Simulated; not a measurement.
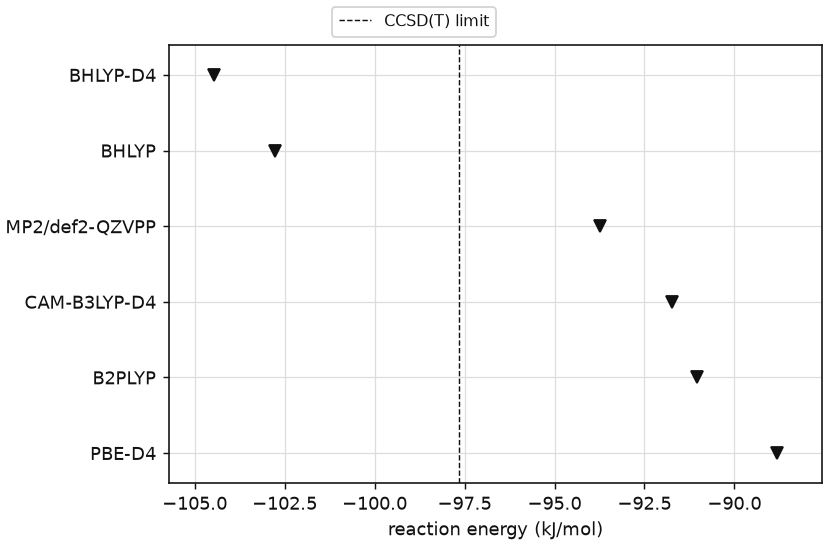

Electronic reaction energy of ZnH₂SO ([OH][Zn][SH]) + HCl (Cl) → ZnHSCl ([SH][Zn][Cl]) + H₂O (O) (SMILES in brackets) at several levels (functionals in def2-TZVPP unless a basis is named), isolated molecules at PBE0-D4 triple-zeta geometries, minima by their frequencies, no zero-point or thermal terms. The line is frozen-core CCSD(T) at the basis limit (MP2 extrapolated from triple and quadruple zeta, plus CCSD(T) less MP2 in a smaller set). Choice of cores on heavy atoms: Zn/Cu 3s3p. B2PLYP holds a correlation term that converges slowly with the basis, so part of the distance to the limit is basis error. No dispersion term is added to BHLYP and B2PLYP. The distance of MP2/def2-QZVPP to the limit includes basis error. The limit lies 6.8 kJ/mol from CCSD(T)/def2-TZVPP, so the line itself is uncertain by a part of that.

Q: What do zero-point energy and temperature add?

A: Zero-point change 7.7 kJ/mol; at 298.15 K and 1 bar the CCSD(T) limit plus thermal terms gives an enthalpy of reaction of −89.8 and a free energy of −90.1 kJ/mol (harmonic PBE0-D4 modes, ideal gas).

Q: Give the values.

A:
| level | kJ/mol | less CCSD(T) limit |
| --- | --- | --- |
| BHLYP-D4 | −104.5 | −6.8 |
| BHLYP | −102.8 | −5.1 |
| MP2/def2-QZVPP | −93.7 | 3.9 |
| CAM-B3LYP-D4 | −91.7 | 5.9 |
| B2PLYP | −91.0 | 6.6 |
| PBE-D4 | −88.8 | 8.8 |
| CCSD(T) limit | −97.6 | 0.0 |

Note: no scalar relativity up to krypton.
